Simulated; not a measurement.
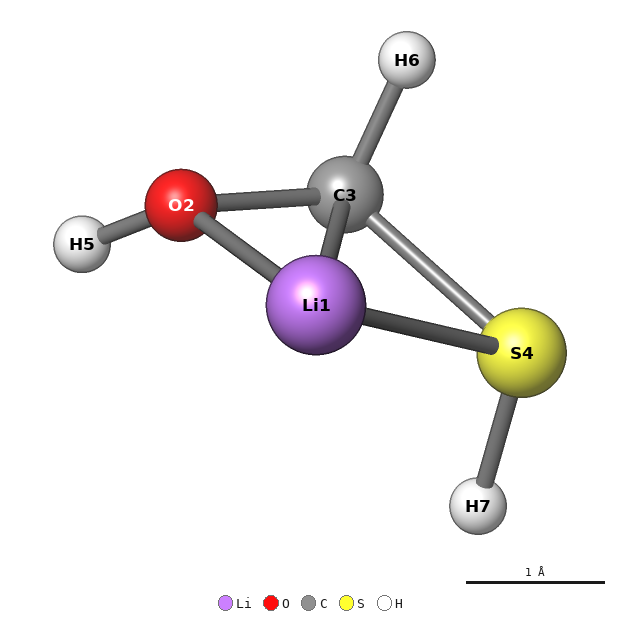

Orthographic view with a scale bar. Computed geometry: PBE0-D4/def2-TZVP optimisation. No frequency run is at hand to confirm it as a minimum.

Give an XYZ file in the frame of the picture: x to the right, y up, z towards the viewer, origin at the mean of the atomic positions.

```xyz
7
CH3LiOS
Li  -0.12  -0.28   1.62
O   -1.10   0.45   0.34
C    0.09   0.52  -0.60
S    1.37  -0.62  -0.03
H   -1.82   0.16  -0.22
H    0.54   1.50  -0.37
H    1.05  -1.73  -0.73
```

The PBE0-D4/def2-TZVP run behind this (7 atoms in its input) took 24 s of wall time on 2 threads of Arm Neoverse V1. The host was shared, and the program was a development build.
